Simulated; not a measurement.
C2H6AlN

The calculation's input:

```
crystal:
  periodic: [false, false, false]
  atoms:
    - { symbol: C, position_ang: [-0.4896, 2.3034, -0.5312] }
    - { symbol: "N", position_ang: [-0.3073, 1.3644, 0.2495] }
    - { symbol: Al, position_ang: [0.0345, -0.3865, -0.3991] }
    - { symbol: C, position_ang: [0.4954, -1.8486, 0.9048] }
    - { symbol: H, position_ang: [-0.5323, 2.2081, -1.639] }
    - { symbol: H, position_ang: [-0.7446, 3.347, -0.1355] }
    - { symbol: H, position_ang: [0.1212, -0.6782, -1.9508] }
    - { symbol: H, position_ang: [-1.24983, -1.23079, -0.3028] }
    - { symbol: H, position_ang: [-0.4576, -1.9754, 1.6089] }
    - { symbol: H, position_ang: [1.3097, -1.6022, 1.5483] }
basis:
  gaussian: { orbitals: "6-31G*" }
hamiltonian:
  xc: b3lyp
relax:
  f_tol: 0.02
  max_steps: 50
output:
  orbitals: {}
```

Launched as:

```sh
dft run input.yaml --threads 1 --pin off --max-ram 2048MiB --backend cpu --events-out ev --progress --plain --runs-dir out
```

The fields are those of the relaxed geometry.

All numbers below come from RKS B3LYP/6-31G*.

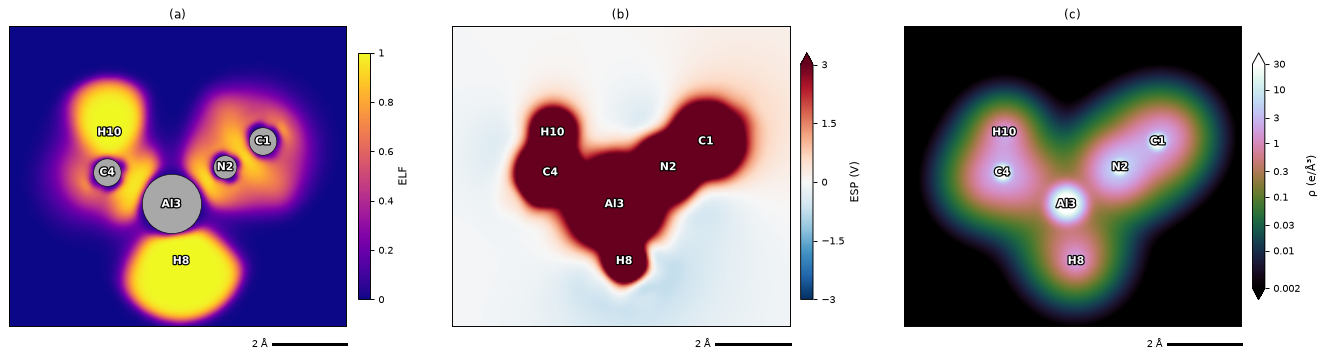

Figure 1. (a) electron localisation function; (b) molecular electrostatic potential; (c) total electron density on the plane of atoms C4, Al3 and H8. Grey discs cover the atomic cores in the ELF map.

What does the map show?

The plane passes through C, N, Al and H nuclei.
C–N (1.25 Å): ρ is about 2.9 e/Å³ halfway; the ELF peaks at about 0.90 between the atoms; a short, multiple covalent bond.
Al–N (1.77 Å): ρ is about 0.75 e/Å³ halfway; the ELF peaks at about 0.95 in the valence shell of N, 0.6 Å from its nucleus, and is about 0.40 at the midpoint.
C–Al (1.96 Å): ρ at the midpoint is about 0.71 e/Å³; the ELF peaks at about 0.95 between the atoms; a shared but strongly polarised pair.
C–H (1.10 Å): ρ is about 1.9 e/Å³ halfway; the ELF climbs to about 1 towards the hydrogen, as it does in any bond to H; a covalent bond by its length.
Al–H (1.59 Å): ρ is about 0.53 e/Å³ halfway; the ELF climbs to about 1 towards the hydrogen.
In this plane, outside the dense part of the molecule, the potential is most negative (−0.7 V) near H8.

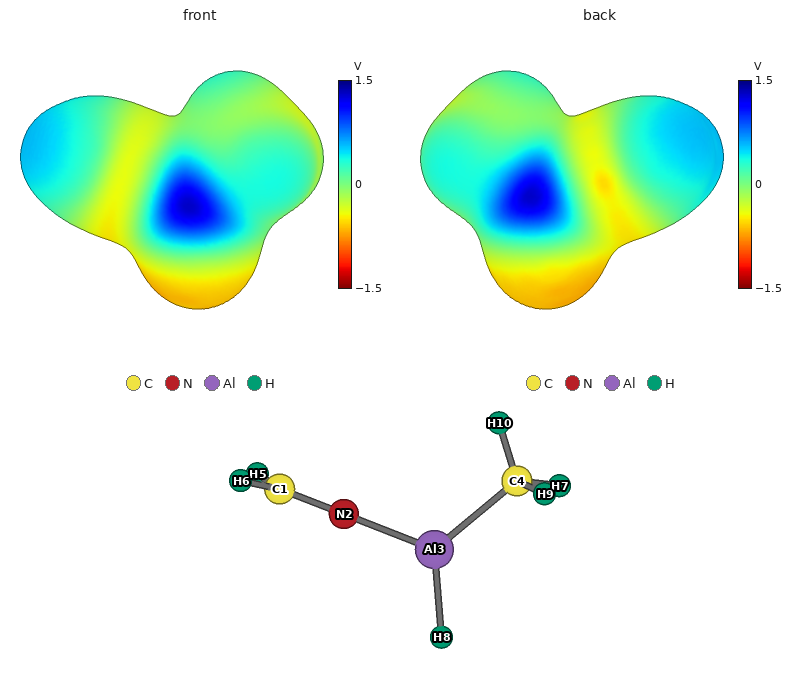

Figure 2. The electrostatic potential painted on the density surface at 0.001 e/bohr³, seen from the front and from behind; red is negative and blue positive. The bare structure is drawn below in the same view.

Where is the surface potential most negative and most positive?

The most negative region (about −0.7 V) lies over H8, the most positive (about +1.3 V) over Al3.

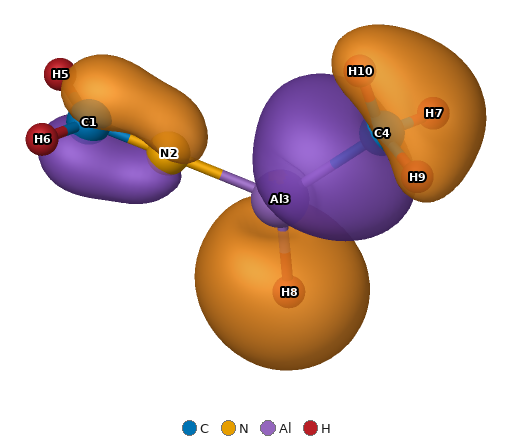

Figure 3. The HOMO−1 at ±0.08 Å⁻³ᐟ² (orange and purple are the two phases), seen at a tilt.

What is the character of this orbital?

By Hirshfeld shares it lies mainly on C4 (about 35 %), Al3 (about 25 %) and H8 (about 20 %). Its energy is −7.51 eV.

Time and hardware: the B3LYP/6-31G* relaxation behind this (10 atoms in its input) took 2.4 min of wall time on one thread (processor not recorded). The program was a development build.
